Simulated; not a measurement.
**BSiNH6: molecular dynamics (part 1 of 2)**

- system: BSiNH6
- method: UHF/cc-pVDZ

It belongs to a series of runs on one base structure; here: dynamics from the start. Figures and captions count atoms from 1; the log counts them from 0 in places.

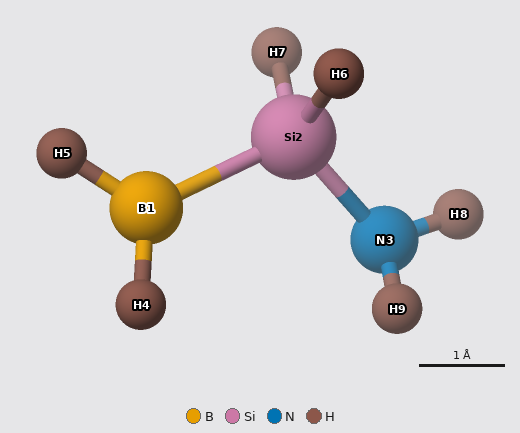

The starting structure (ball-and-stick view, seen at a tilt; atoms are numbered from 1 in the order of the input). Bond lengths as drawn: B–H 1.20 Å, B–Si 2.04 Å, H–N 1.00 Å, H–Si 1.49 to 1.50 Å and N–Si 1.75 Å.

Summary

| quantity | value |
| --- | --- |
| outcome | finished |
| mean temperature over the second half | 306 K |
| trajectory | 150 steps, 75 fs |
| ensemble | nve |
| temperature in the input | 700.0 K |
| time step | 0.5 fs |
| potential energy (last step) | −10109.7805 eV |
| mean-field energy (last step) | −10109.7805 eV |
| largest force (length of the vector) (last step) | 2.013 eV/Å |
| hardware | 1 thread of an x86-64 CPU, shared host |
| wall time | 11 min |
| peak memory | 0.25 GiB |

Notes

So short a trajectory is not equilibrated.

Input file
```yaml
crystal:
  periodic: [false, false, false]
  atoms:
    - { symbol: B, position_ang: [-1.040857, 0.746162, -1.058705] }
    - { symbol: Si, position_ang: [0.605798, 0.223818, 0.022409] }
    - { symbol: "N", position_ang: [0.325654, -1.275571, 0.881479] }
    - { symbol: H, position_ang: [-2.14418, 0.385626, -0.747917] }
    - { symbol: H, position_ang: [-0.951008, 1.468945, -2.013369] }
    - { symbol: H, position_ang: [0.920474, 1.399009, 0.903782] }
    - { symbol: H, position_ang: [1.804606, 0.013992, -0.836623] }
    - { symbol: H, position_ang: [1.086276, -1.662117, 1.410895] }
    - { symbol: H, position_ang: [-0.518362, -1.346165, 1.420948] }
magnetization:
  spin_polarized: true
basis:
  gaussian: { orbitals: cc-pVDZ }
hamiltonian:
  xc: hf
md:
  timestep: 0.5
  n_steps: 150
  ensemble: nve
  temperature: 700.0
  initial_velocities: maxwell_boltzmann
  seed: 19451
```

Run as:
```bash
dft run input.yaml --threads 1 --pin off --max-ram 2048MiB --backend cpu --events-out ev --progress --plain --runs-dir out
```

What the program printed
```
Engine: dft, x86_64-unknown-linux-gnu
Functional definition: HF
  exchange = exact_x
  correlation = 0
824 factors; integrals over basis functions are off by at most 3.3e-4 eV
mean field evaluation 1: about -10107.8439 eV, gradient 2.1e1 eV
mean field evaluation 2: about -10107.8442 eV, gradient 2.1e1 eV
mean field evaluation 4: about -10110.1732 eV, gradient 2.0e0 eV
mean field evaluation 8: about -10110.2066 eV, gradient 3.5e-3 eV
mean field -10110.20659071 eV, -371.5432392644 hartree, gradient 8.1e-6 eV, S^2 0.000000; 0 other end points of the search recorded, 0 dependent functions left out
the calculation of the forces begins
reference -10110.20659071 eV, -371.5432392644 hartree; 16, 16 occupied and 60, 60 virtual orbitals, 824 factors
md step     0: t =     0.00 fs  T =   700.0 K  F+E_penalty+E_count = -10110.20659071 eV  E_kin = 0.633374 eV  conserved = -10109.57321671 eV  (32 SCF iters)
these checks for a lower state are left out or cut short: starts, cluster_reference, orbital_swaps, neighbouring_geometries, increment
824 factors; integrals over basis functions are off by at most 3.4e-4 eV
mean field -10110.18327769 eV, -371.5423825266 hartree, gradient 1.2e-5 eV, S^2 0.000000; 0 other end points of the search recorded, 0 dependent functions left out
the calculation of the forces begins
reference -10110.18327769 eV, -371.5423825266 hartree; 16, 16 occupied and 60, 60 virtual orbitals, 824 factors
md step     1: t =     0.50 fs  T =   675.4 K  F+E_penalty+E_count = -10110.18327769 eV  E_kin = 0.611108 eV  conserved = -10109.57216934 eV  (26 SCF iters)
[... from here on the SCF iterations and repeated set-up lines of each step are left out, up to the last step ...]
md step     2: t =     1.00 fs  T =   612.7 K  F+E_penalty+E_count = -10110.12510947 eV  E_kin = 0.554412 eV  conserved = -10109.57069756 eV  (26 SCF iters)
md step     3: t =     1.50 fs  T =   535.5 K  F+E_penalty+E_count = -10110.05390661 eV  E_kin = 0.484526 eV  conserved = -10109.56938020 eV  (27 SCF iters)
md step     4: t =     2.00 fs  T =   465.9 K  F+E_penalty+E_count = -10109.99004696 eV  E_kin = 0.421557 eV  conserved = -10109.56848954 eV  (27 SCF iters)
md step     5: t =     2.50 fs  T =   419.4 K  F+E_penalty+E_count = -10109.94761748 eV  E_kin = 0.379494 eV  conserved = -10109.56812321 eV  (27 SCF iters)
md step     6: t =     3.00 fs  T =   402.4 K  F+E_penalty+E_count = -10109.93244921 eV  E_kin = 0.364135 eV  conserved = -10109.56831448 eV  (27 SCF iters)
md step     7: t =     3.50 fs  T =   411.6 K  F+E_penalty+E_count = -10109.94146070 eV  E_kin = 0.372396 eV  conserved = -10109.56906423 eV  (27 SCF iters)
md step     8: t =     4.00 fs  T =   433.9 K  F+E_penalty+E_count = -10109.96284357 eV  E_kin = 0.392557 eV  conserved = -10109.57028607 eV  (26 SCF iters)
md step     9: t =     4.50 fs  T =   449.0 K  F+E_penalty+E_count = -10109.97791587 eV  E_kin = 0.406244 eV  conserved = -10109.57167225 eV  (26 SCF iters)
md step    10: t =     5.00 fs  T =   435.4 K  F+E_penalty+E_count = -10109.96654746 eV  E_kin = 0.393986 eV  conserved = -10109.57256112 eV  (26 SCF iters)
md step    11: t =     5.50 fs  T =   381.9 K  F+E_penalty+E_count = -10109.91763314 eV  E_kin = 0.345543 eV  conserved = -10109.57209012 eV  (26 SCF iters)
md step    12: t =     6.00 fs  T =   300.0 K  F+E_penalty+E_count = -10109.84140029 eV  E_kin = 0.271409 eV  conserved = -10109.56999088 eV  (26 SCF iters)
md step    13: t =     6.50 fs  T =   225.4 K  F+E_penalty+E_count = -10109.77152908 eV  E_kin = 0.203969 eV  conserved = -10109.56756013 eV  (27 SCF iters)
md step    14: t =     7.00 fs  T =   196.5 K  F+E_penalty+E_count = -10109.74479236 eV  E_kin = 0.177811 eV  conserved = -10109.56698147 eV  (26 SCF iters)
md step    15: t =     7.50 fs  T =   222.2 K  F+E_penalty+E_count = -10109.76983959 eV  E_kin = 0.201035 eV  conserved = -10109.56880413 eV  (27 SCF iters)
md step    16: t =     8.00 fs  T =   274.5 K  F+E_penalty+E_count = -10109.81955446 eV  E_kin = 0.248334 eV  conserved = -10109.57122018 eV  (26 SCF iters)
md step    17: t =     8.50 fs  T =   314.0 K  F+E_penalty+E_count = -10109.85646321 eV  E_kin = 0.284096 eV  conserved = -10109.57236680 eV  (26 SCF iters)
md step    18: t =     9.00 fs  T =   318.9 K  F+E_penalty+E_count = -10109.86047979 eV  E_kin = 0.288517 eV  conserved = -10109.57196247 eV  (25 SCF iters)
md step    19: t =     9.50 fs  T =   292.0 K  F+E_penalty+E_count = -10109.83497759 eV  E_kin = 0.264226 eV  conserved = -10109.57075160 eV  (25 SCF iters)
md step    20: t =    10.00 fs  T =   251.3 K  F+E_penalty+E_count = -10109.79687542 eV  E_kin = 0.227381 eV  conserved = -10109.56949436 eV  (26 SCF iters)
md step    21: t =    10.50 fs  T =   217.1 K  F+E_penalty+E_count = -10109.76507311 eV  E_kin = 0.196481 eV  conserved = -10109.56859261 eV  (26 SCF iters)
md step    22: t =    11.00 fs  T =   205.0 K  F+E_penalty+E_count = -10109.75365433 eV  E_kin = 0.185484 eV  conserved = -10109.56817044 eV  (26 SCF iters)
md step    23: t =    11.50 fs  T =   222.3 K  F+E_penalty+E_count = -10109.76935507 eV  E_kin = 0.201116 eV  conserved = -10109.56823944 eV  (26 SCF iters)
md step    24: t =    12.00 fs  T =   267.7 K  F+E_penalty+E_count = -10109.81104792 eV  E_kin = 0.242254 eV  conserved = -10109.56879366 eV  (35 SCF iters)
md step    25: t =    12.50 fs  T =   331.6 K  F+E_penalty+E_count = -10109.86983299 eV  E_kin = 0.300024 eV  conserved = -10109.56980893 eV  (25 SCF iters)
md step    26: t =    13.00 fs  T =   396.3 K  F+E_penalty+E_count = -10109.92974183 eV  E_kin = 0.358591 eV  conserved = -10109.57115069 eV  (26 SCF iters)
md step    27: t =    13.50 fs  T =   439.9 K  F+E_penalty+E_count = -10109.97041946 eV  E_kin = 0.398001 eV  conserved = -10109.57241843 eV  (26 SCF iters)
md step    28: t =    14.00 fs  T =   443.2 K  F+E_penalty+E_count = -10109.97390535 eV  E_kin = 0.401037 eV  conserved = -10109.57286815 eV  (26 SCF iters)
md step    29: t =    14.50 fs  T =   402.6 K  F+E_penalty+E_count = -10109.93601448 eV  E_kin = 0.364261 eV  conserved = -10109.57175378 eV  (25 SCF iters)
md step    30: t =    15.00 fs  T =   339.4 K  F+E_penalty+E_count = -10109.87640128 eV  E_kin = 0.307121 eV  conserved = -10109.56928070 eV  (26 SCF iters)
md step    31: t =    15.50 fs  T =   294.5 K  F+E_penalty+E_count = -10109.83364350 eV  E_kin = 0.266428 eV  conserved = -10109.56721511 eV  (27 SCF iters)
md step    32: t =    16.00 fs  T =   299.8 K  F+E_penalty+E_count = -10109.83871632 eV  E_kin = 0.271267 eV  conserved = -10109.56744925 eV  (26 SCF iters)
md step    33: t =    16.50 fs  T =   352.0 K  F+E_penalty+E_count = -10109.88822872 eV  E_kin = 0.318533 eV  conserved = -10109.56969603 eV  (27 SCF iters)
md step    34: t =    17.00 fs  T =   416.0 K  F+E_penalty+E_count = -10109.94835031 eV  E_kin = 0.376446 eV  conserved = -10109.57190468 eV  (27 SCF iters)
md step    35: t =    17.50 fs  T =   454.6 K  F+E_penalty+E_count = -10109.98403014 eV  E_kin = 0.411363 eV  conserved = -10109.57266670 eV  (26 SCF iters)
md step    36: t =    18.00 fs  T =   451.7 K  F+E_penalty+E_count = -10109.98080775 eV  E_kin = 0.408740 eV  conserved = -10109.57206774 eV  (26 SCF iters)
md step    37: t =    18.50 fs  T =   413.9 K  F+E_penalty+E_count = -10109.94539017 eV  E_kin = 0.374538 eV  conserved = -10109.57085223 eV  (26 SCF iters)
md step    38: t =    19.00 fs  T =   359.9 K  F+E_penalty+E_count = -10109.89525923 eV  E_kin = 0.325623 eV  conserved = -10109.56963585 eV  (26 SCF iters)
md step    39: t =    19.50 fs  T =   309.8 K  F+E_penalty+E_count = -10109.84901568 eV  E_kin = 0.280288 eV  conserved = -10109.56872740 eV  (26 SCF iters)
md step    40: t =    20.00 fs  T =   279.3 K  F+E_penalty+E_count = -10109.82098269 eV  E_kin = 0.252736 eV  conserved = -10109.56824638 eV  (26 SCF iters)
md step    41: t =    20.50 fs  T =   276.9 K  F+E_penalty+E_count = -10109.81882694 eV  E_kin = 0.250576 eV  conserved = -10109.56825113 eV  (26 SCF iters)
md step    42: t =    21.00 fs  T =   302.4 K  F+E_penalty+E_count = -10109.84241924 eV  E_kin = 0.273634 eV  conserved = -10109.56878515 eV  (26 SCF iters)
md step    43: t =    21.50 fs  T =   346.4 K  F+E_penalty+E_count = -10109.88325433 eV  E_kin = 0.313421 eV  conserved = -10109.56983335 eV  (28 SCF iters)
md step    44: t =    22.00 fs  T =   391.1 K  F+E_penalty+E_count = -10109.92510767 eV  E_kin = 0.353914 eV  conserved = -10109.57119396 eV  (25 SCF iters)
md step    45: t =    22.50 fs  T =   415.0 K  F+E_penalty+E_count = -10109.94779042 eV  E_kin = 0.375465 eV  conserved = -10109.57232550 eV  (26 SCF iters)
md step    46: t =    23.00 fs  T =   401.8 K  F+E_penalty+E_count = -10109.93592991 eV  E_kin = 0.363541 eV  conserved = -10109.57238889 eV  (26 SCF iters)
md step    47: t =    23.50 fs  T =   354.2 K  F+E_penalty+E_count = -10109.89133568 eV  E_kin = 0.320492 eV  conserved = -10109.57084383 eV  (26 SCF iters)
md step    48: t =    24.00 fs  T =   299.6 K  F+E_penalty+E_count = -10109.83954428 eV  E_kin = 0.271086 eV  conserved = -10109.56845806 eV  (25 SCF iters)
md step    49: t =    24.50 fs  T =   276.0 K  F+E_penalty+E_count = -10109.81696550 eV  E_kin = 0.249713 eV  conserved = -10109.56725229 eV  (26 SCF iters)
md step    50: t =    25.00 fs  T =   301.9 K  F+E_penalty+E_count = -10109.84154279 eV  E_kin = 0.273151 eV  conserved = -10109.56839226 eV  (26 SCF iters)
md step    51: t =    25.50 fs  T =   360.0 K  F+E_penalty+E_count = -10109.89643271 eV  E_kin = 0.325731 eV  conserved = -10109.57070217 eV  (35 SCF iters)
md step    52: t =    26.00 fs  T =   413.5 K  F+E_penalty+E_count = -10109.94636615 eV  E_kin = 0.374125 eV  conserved = -10109.57224130 eV  (26 SCF iters)
md step    53: t =    26.50 fs  T =   435.0 K  F+E_penalty+E_count = -10109.96588317 eV  E_kin = 0.393577 eV  conserved = -10109.57230638 eV  (26 SCF iters)
md step    54: t =    27.00 fs  T =   419.9 K  F+E_penalty+E_count = -10109.95128439 eV  E_kin = 0.379899 eV  conserved = -10109.57138558 eV  (26 SCF iters)
md step    55: t =    27.50 fs  T =   380.9 K  F+E_penalty+E_count = -10109.91481343 eV  E_kin = 0.344620 eV  conserved = -10109.57019311 eV  (26 SCF iters)
md step    56: t =    28.00 fs  T =   337.0 K  F+E_penalty+E_count = -10109.87412247 eV  E_kin = 0.304949 eV  conserved = -10109.56917298 eV  (26 SCF iters)
md step    57: t =    28.50 fs  T =   305.6 K  F+E_penalty+E_count = -10109.84498806 eV  E_kin = 0.276476 eV  conserved = -10109.56851216 eV  (25 SCF iters)
md step    58: t =    29.00 fs  T =   297.9 K  F+E_penalty+E_count = -10109.83783792 eV  E_kin = 0.269552 eV  conserved = -10109.56828543 eV  (26 SCF iters)
md step    59: t =    29.50 fs  T =   317.9 K  F+E_penalty+E_count = -10109.85622148 eV  E_kin = 0.287680 eV  conserved = -10109.56854106 eV  (25 SCF iters)
md step    60: t =    30.00 fs  T =   361.0 K  F+E_penalty+E_count = -10109.89597493 eV  E_kin = 0.326673 eV  conserved = -10109.56930220 eV  (26 SCF iters)
md step    61: t =    30.50 fs  T =   414.0 K  F+E_penalty+E_count = -10109.94505952 eV  E_kin = 0.374563 eV  conserved = -10109.57049604 eV  (26 SCF iters)
md step    62: t =    31.00 fs  T =   456.8 K  F+E_penalty+E_count = -10109.98514605 eV  E_kin = 0.413319 eV  conserved = -10109.57182702 eV  (26 SCF iters)
md step    63: t =    31.50 fs  T =   468.7 K  F+E_penalty+E_count = -10109.99674353 eV  E_kin = 0.424067 eV  conserved = -10109.57267669 eV  (26 SCF iters)
md step    64: t =    32.00 fs  T =   438.4 K  F+E_penalty+E_count = -10109.96892157 eV  E_kin = 0.396647 eV  conserved = -10109.57227460 eV  (26 SCF iters)
md step    65: t =    32.50 fs  T =   375.7 K  F+E_penalty+E_count = -10109.91031844 eV  E_kin = 0.339916 eV  conserved = -10109.57040261 eV  (38 SCF iters)
md step    66: t =    33.00 fs  T =   312.5 K  F+E_penalty+E_count = -10109.85089660 eV  E_kin = 0.282724 eV  conserved = -10109.56817309 eV  (33 SCF iters)
md step    67: t =    33.50 fs  T =   284.2 K  F+E_penalty+E_count = -10109.82455201 eV  E_kin = 0.257115 eV  conserved = -10109.56743657 eV  (32 SCF iters)
md step    68: t =    34.00 fs  T =   302.5 K  F+E_penalty+E_count = -10109.84248727 eV  E_kin = 0.273734 eV  conserved = -10109.56875313 eV  (32 SCF iters)
md step    69: t =    34.50 fs  T =   347.5 K  F+E_penalty+E_count = -10109.88519177 eV  E_kin = 0.314428 eV  conserved = -10109.57076390 eV  (40 SCF iters)
md step    70: t =    35.00 fs  T =   386.3 K  F+E_penalty+E_count = -10109.92146468 eV  E_kin = 0.349526 eV  conserved = -10109.57193916 eV  (37 SCF iters)
md step    71: t =    35.50 fs  T =   397.0 K  F+E_penalty+E_count = -10109.93117528 eV  E_kin = 0.359258 eV  conserved = -10109.57191727 eV  (26 SCF iters)
md step    72: t =    36.00 fs  T =   376.9 K  F+E_penalty+E_count = -10109.91218189 eV  E_kin = 0.341024 eV  conserved = -10109.57115835 eV  (25 SCF iters)
md step    73: t =    36.50 fs  T =   336.4 K  F+E_penalty+E_count = -10109.87454090 eV  E_kin = 0.304350 eV  conserved = -10109.57019102 eV  (26 SCF iters)
md step    74: t =    37.00 fs  T =   290.9 K  F+E_penalty+E_count = -10109.83255392 eV  E_kin = 0.263223 eV  conserved = -10109.56933111 eV  (26 SCF iters)
md step    75: t =    37.50 fs  T =   255.0 K  F+E_penalty+E_count = -10109.79947346 eV  E_kin = 0.230736 eV  conserved = -10109.56873704 eV  (26 SCF iters)
md step    76: t =    38.00 fs  T =   238.8 K  F+E_penalty+E_count = -10109.78459217 eV  E_kin = 0.216082 eV  conserved = -10109.56851021 eV  (33 SCF iters)
md step    77: t =    38.50 fs  T =   246.1 K  F+E_penalty+E_count = -10109.79140714 eV  E_kin = 0.222675 eV  conserved = -10109.56873177 eV  (27 SCF iters)
md step    78: t =    39.00 fs  T =   272.9 K  F+E_penalty+E_count = -10109.81632788 eV  E_kin = 0.246890 eV  conserved = -10109.56943808 eV  (27 SCF iters)
md step    79: t =    39.50 fs  T =   307.0 K  F+E_penalty+E_count = -10109.84832939 eV  E_kin = 0.277789 eV  conserved = -10109.57054001 eV  (27 SCF iters)
md step    80: t =    40.00 fs  T =   330.5 K  F+E_penalty+E_count = -10109.87077952 eV  E_kin = 0.299079 eV  conserved = -10109.57170084 eV  (26 SCF iters)
md step    81: t =    40.50 fs  T =   325.9 K  F+E_penalty+E_count = -10109.86712235 eV  E_kin = 0.294846 eV  conserved = -10109.57227608 eV  (26 SCF iters)
md step    82: t =    41.00 fs  T =   286.5 K  F+E_penalty+E_count = -10109.83079636 eV  E_kin = 0.259215 eV  conserved = -10109.57158089 eV  (37 SCF iters)
md step    83: t =    41.50 fs  T =   226.6 K  F+E_penalty+E_count = -10109.77471063 eV  E_kin = 0.205057 eV  conserved = -10109.56965405 eV  (38 SCF iters)
md step    84: t =    42.00 fs  T =   178.4 K  F+E_penalty+E_count = -10109.72920616 eV  E_kin = 0.161383 eV  conserved = -10109.56782314 eV  (33 SCF iters)
md step    85: t =    42.50 fs  T =   170.5 K  F+E_penalty+E_count = -10109.72194087 eV  E_kin = 0.154232 eV  conserved = -10109.56770895 eV  (32 SCF iters)
md step    86: t =    43.00 fs  T =   205.0 K  F+E_penalty+E_count = -10109.75481997 eV  E_kin = 0.185488 eV  conserved = -10109.56933150 eV  (34 SCF iters)
md step    87: t =    43.50 fs  T =   256.9 K  F+E_penalty+E_count = -10109.80358700 eV  E_kin = 0.232434 eV  conserved = -10109.57115326 eV  (37 SCF iters)
md step    88: t =    44.00 fs  T =   295.8 K  F+E_penalty+E_count = -10109.83958023 eV  E_kin = 0.267633 eV  conserved = -10109.57194771 eV  (26 SCF iters)
md step    89: t =    44.50 fs  T =   305.9 K  F+E_penalty+E_count = -10109.84843893 eV  E_kin = 0.276777 eV  conserved = -10109.57166165 eV  (26 SCF iters)
md step    90: t =    45.00 fs  T =   289.1 K  F+E_penalty+E_count = -10109.83242388 eV  E_kin = 0.261608 eV  conserved = -10109.57081547 eV  (26 SCF iters)
md step    91: t =    45.50 fs  T =   258.1 K  F+E_penalty+E_count = -10109.80338881 eV  E_kin = 0.233533 eV  conserved = -10109.56985563 eV  (26 SCF iters)
md step    92: t =    46.00 fs  T =   228.6 K  F+E_penalty+E_count = -10109.77582831 eV  E_kin = 0.206802 eV  conserved = -10109.56902667 eV  (26 SCF iters)
md step    93: t =    46.50 fs  T =   214.6 K  F+E_penalty+E_count = -10109.76262267 eV  E_kin = 0.194144 eV  conserved = -10109.56847834 eV  (26 SCF iters)
md step    94: t =    47.00 fs  T =   225.4 K  F+E_penalty+E_count = -10109.77232867 eV  E_kin = 0.203989 eV  conserved = -10109.56833994 eV  (26 SCF iters)
md step    95: t =    47.50 fs  T =   263.4 K  F+E_penalty+E_count = -10109.80700729 eV  E_kin = 0.238295 eV  conserved = -10109.56871185 eV  (25 SCF iters)
md step    96: t =    48.00 fs  T =   321.7 K  F+E_penalty+E_count = -10109.86071362 eV  E_kin = 0.291107 eV  conserved = -10109.56960711 eV  (26 SCF iters)
md step    97: t =    48.50 fs  T =   385.4 K  F+E_penalty+E_count = -10109.91956962 eV  E_kin = 0.348714 eV  conserved = -10109.57085609 eV  (25 SCF iters)
md step    98: t =    49.00 fs  T =   434.1 K  F+E_penalty+E_count = -10109.96483217 eV  E_kin = 0.392823 eV  conserved = -10109.57200913 eV  (25 SCF iters)
md step    99: t =    49.50 fs  T =   450.7 K  F+E_penalty+E_count = -10109.98017128 eV  E_kin = 0.407792 eV  conserved = -10109.57237892 eV  (25 SCF iters)
md step   100: t =    50.00 fs  T =   431.6 K  F+E_penalty+E_count = -10109.96194623 eV  E_kin = 0.390480 eV  conserved = -10109.57146658 eV  (40 SCF iters)
md step   101: t =    50.50 fs  T =   393.5 K  F+E_penalty+E_count = -10109.92570882 eV  E_kin = 0.356018 eV  conserved = -10109.56969084 eV  (37 SCF iters)
md step   102: t =    51.00 fs  T =   365.2 K  F+E_penalty+E_count = -10109.89891098 eV  E_kin = 0.330450 eV  conserved = -10109.56846114 eV  (32 SCF iters)
md step   103: t =    51.50 fs  T =   366.2 K  F+E_penalty+E_count = -10109.90018093 eV  E_kin = 0.331360 eV  conserved = -10109.56882119 eV  (33 SCF iters)
md step   104: t =    52.00 fs  T =   391.5 K  F+E_penalty+E_count = -10109.92445523 eV  E_kin = 0.354222 eV  conserved = -10109.57023286 eV  (38 SCF iters)
md step   105: t =    52.50 fs  T =   418.8 K  F+E_penalty+E_count = -10109.95028491 eV  E_kin = 0.378898 eV  conserved = -10109.57138728 eV  (37 SCF iters)
md step   106: t =    53.00 fs  T =   427.8 K  F+E_penalty+E_count = -10109.95869408 eV  E_kin = 0.387045 eV  conserved = -10109.57164913 eV  (26 SCF iters)
md step   107: t =    53.50 fs  T =   411.5 K  F+E_penalty+E_count = -10109.94357429 eV  E_kin = 0.372369 eV  conserved = -10109.57120557 eV  (26 SCF iters)
md step   108: t =    54.00 fs  T =   375.4 K  F+E_penalty+E_count = -10109.91007845 eV  E_kin = 0.339629 eV  conserved = -10109.57044968 eV  (26 SCF iters)
md step   109: t =    54.50 fs  T =   330.9 K  F+E_penalty+E_count = -10109.86901868 eV  E_kin = 0.299368 eV  conserved = -10109.56965025 eV  (26 SCF iters)
md step   110: t =    55.00 fs  T =   291.2 K  F+E_penalty+E_count = -10109.83247355 eV  E_kin = 0.263496 eV  conserved = -10109.56897728 eV  (27 SCF iters)
md step   111: t =    55.50 fs  T =   267.7 K  F+E_penalty+E_count = -10109.81079808 eV  E_kin = 0.242221 eV  conserved = -10109.56857667 eV  (27 SCF iters)
```
